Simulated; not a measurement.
# AlGaN₂: infrared lines

AlGaN₂ in the trigonal space group P3m1, a = 3.119 Å and c = 5.053 Å. The modes were computed with LDA by linear response (a plane-wave cutoff of 420 eV and 9 × 9 × 6 k-points), at the computed lattice constants. Each line is drawn with a width of 8 cm⁻¹, chosen for the plot; the lines are those of transverse modes, and the longitudinal ones of polar modes lie higher.

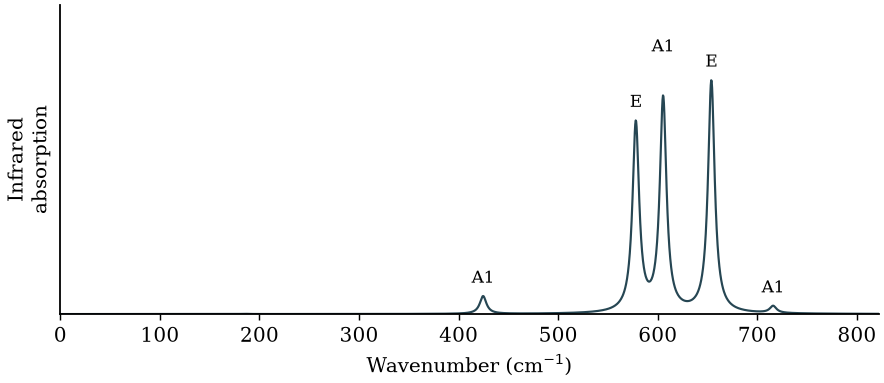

Of the 12 modes at the zone centre three are acoustic. The other 9 lie at six frequencies. In the infrared spectrum the E mode at 653.8 cm⁻¹ is the strongest.

This is a hypothetical crystal: its structure was drawn up for calculations, not measured.

Cost of the run (DFPT phonons, LDA, AlGaN2, 4 atoms, k-mesh 9×9×6, cutoff 420 eV): 30 s of wall time on 8 threads of Arm Neoverse V2, shared host.
